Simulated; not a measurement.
C₅H₁₄Si (SMILES CC(C)(C)C[SiH3])

Input file:

```
crystal:
  periodic: [false, false, false]
  atoms:
    - {symbol: C, position_ang: [-0.386476, -1.943284, 0.264631]}
    - {symbol: C, position_ang: [-0.028850, -0.517341, -0.150910]}
    - {symbol: C, position_ang: [1.445471, -0.470572, -0.542404]}
    - {symbol: C, position_ang: [-0.887352, -0.120389, -1.348606]}
    - {symbol: C, position_ang: [-0.299588, 0.418621, 1.039125]}
    - {symbol: Si, position_ang: [0.038086, 2.260305, 0.859395]}
    - {symbol: H, position_ang: [0.214444, -2.264358, 1.120090]}
    - {symbol: H, position_ang: [-0.208973, -2.646355, -0.554350]}
    - {symbol: H, position_ang: [-1.440146, -2.016031, 0.548334]}
    - {symbol: H, position_ang: [1.740673, 0.523104, -0.888789]}
    - {symbol: H, position_ang: [1.651506, -1.178378, -1.349905]}
    - {symbol: H, position_ang: [2.086104, -0.732435, 0.304550]}
    - {symbol: H, position_ang: [-0.638080, 0.880110, -1.711103]}
    - {symbol: H, position_ang: [-1.950160, -0.126265, -1.090297]}
    - {symbol: H, position_ang: [-0.739668, -0.819586, -2.176134]}
    - {symbol: H, position_ang: [0.284240, 0.079017, 1.904256]}
    - {symbol: H, position_ang: [-1.350933, 0.323844, 1.339696]}
    - {symbol: H, position_ang: [-0.785199, 2.885243, -0.211245]}
    - {symbol: H, position_ang: [-0.304775, 2.926139, 2.145918]}
    - {symbol: H, position_ang: [1.467971, 2.547908, 0.563846]}
basis:
  gaussian: {orbitals: def2-TZVPP}
hamiltonian: {xc: pbe0, dispersion: d4}
output: {orbitals: {seedname: orbitals}}
```

Launched as:

```sh
dft run in.yaml --threads 2 --pin off --events-out ev --progress --plain --max-ram 32768MiB --backend cuda --devices 0, --max-vram 18GiB
```

Geometry: PBE0-D4/def2-TZVP.

Level of theory: RKS PBE0-D4/def2-TZVPP.

Q: Predict the electron density and electron localisation function between the atoms.

A: C–C (1.53 Å): ρ is about 1.7 e/Å³ halfway; the ELF peaks at about 0.95 between the atoms (a covalent bond).
C–Si (1.88 Å): the density is about 0.96 e/Å³ at the midpoint; the ELF peaks at about 0.95 between the atoms; a covalent bond.
C–H (1.09 Å): ρ is about 2 e/Å³ halfway; the ELF climbs to about 1 towards the hydrogen, as it does in any bond to H: a covalent bond by its length.
Si–H (1.49 Å): the density is about 0.8 e/Å³ at the midpoint; the ELF climbs to about 1 towards the hydrogen.

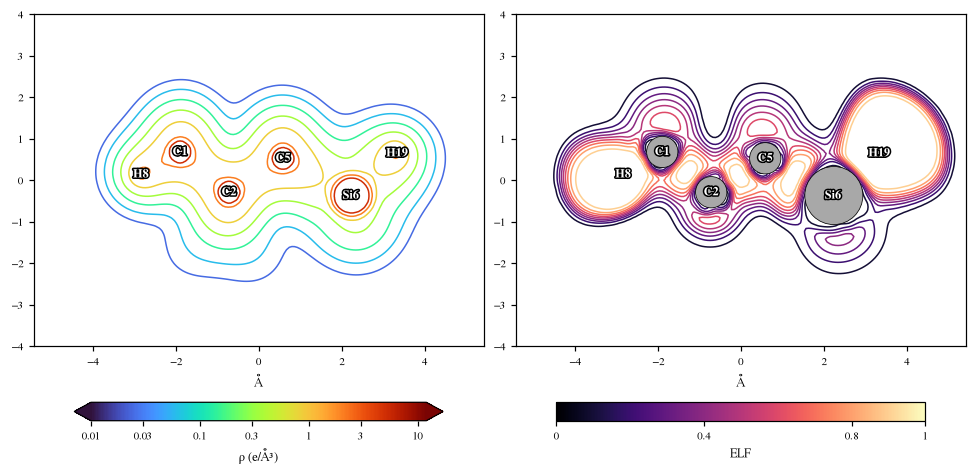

Computed electron density and electron localisation function on the plane of atoms C2, C5 and Si6, in this order. Grey discs cover the atomic cores in the ELF map. 

Time and hardware: the PBE0-D4/def2-TZVPP single point behind this (20 atoms in its input) took 4.3 s of wall time on one NVIDIA H100 GPU, with 2 threads of AMD EPYC 7R13. The host and GPU were shared, so the time is rough. The program was a development build.
